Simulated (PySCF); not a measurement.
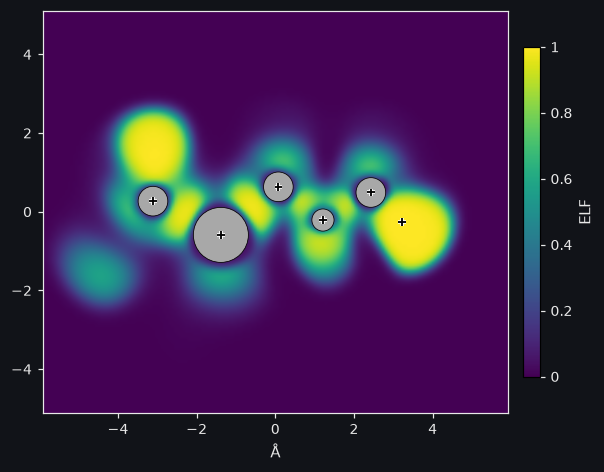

The ELF on a plane through atoms (crosses mark nuclei in the plane; grey discs cover the cores).

Theory: CAM-B3LYP/def2-SVPD, SCF density, gas phase (PySCF).

Candidates:
A. C3H10OSSi2
B. C3H11B2NSi (SMILES BN1B[SiH2]C[C@H]1C)
C. C4H8FNSi2

Question: Which system is this?

Answer: Candidate A: C3H10OSSi2 on the plane of atoms O2, C1 and H9, which holds C, O, Si and H. C–O (1.40 Å): the ELF peaks at about 0.90 between the atoms: a polar covalent bond. C–Si (1.91 Å): the ELF peaks at about 1 between the atoms (a shared electron pair).

Cost: 3 timed runs behind this (TDDFT CAM-B3LYP/def2-SVPD; inputs of 16 to 18 atoms) took 2 to 2.9 min of wall time each, on one thread of Arm Neoverse V1. The hosts were shared, so the times are rough.
